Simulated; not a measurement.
Cm⁺ (Z = 96, 95 electrons) in the configuration [Rn] 5f7 6d2 (high spin). The calculation used the in-house radial solver at this level: scalar-relativistic Kohn-Sham, SCAN, spin-polarised, spherical densities, finite nucleus.

Wanted: the radial spin density.

The curve integrates to 9 unpaired electrons, held by 5f (+7) and 6d (+2). Its largest value, 6.77 electrons/bohr, lies near r = 0.91 bohr. Regions of the opposite sign are negligible.

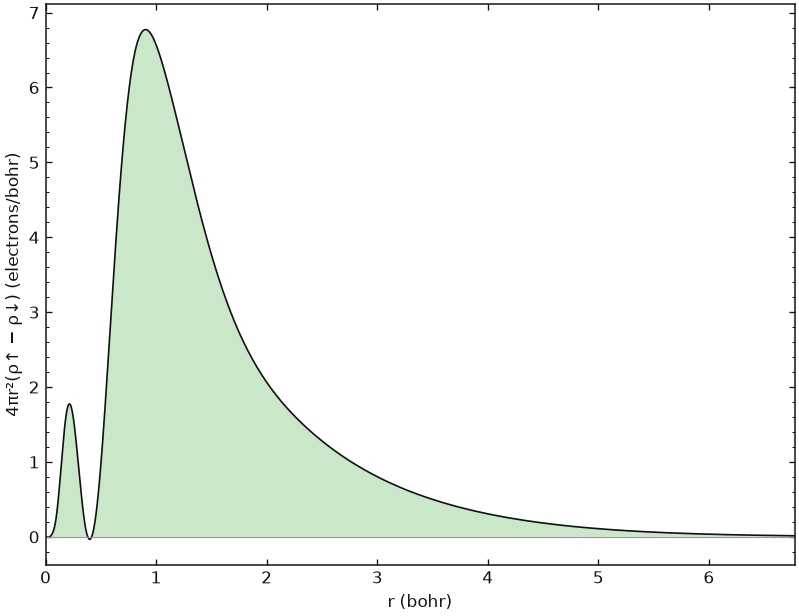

The run behind this took 0.39 s of wall time on one thread (processor not recorded).
